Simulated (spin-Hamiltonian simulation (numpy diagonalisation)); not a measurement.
# Zeeman diagram of Mn⁴⁺

Levels of a spin Hamiltonian for Mn⁴⁺ with the field along z. Spin S = 3/2; g = 1.9858; D = −203 MHz; E = −20.3 MHz.

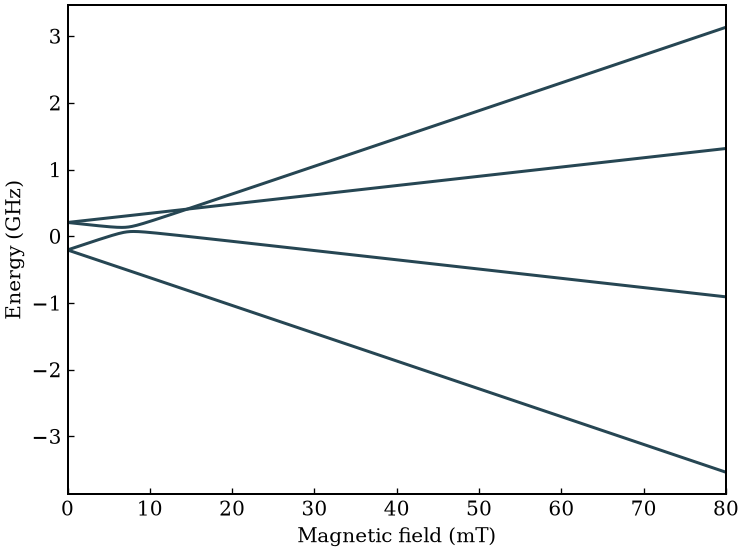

The diagram has 4 levels: 2S + 1 = 4 for the electron spin; the nucleus is left out. At zero field they fall into two groups, 412 MHz apart. The splitting is the zero-field splitting of the electron spin. Levels 2 and 3, counted from below, come closest at 7.3 mT, where 70.3 MHz still part them. Levels 3 and 4, counted from below, cross at 14.5 mT.

Unless a measurement is named, the values are calculated.
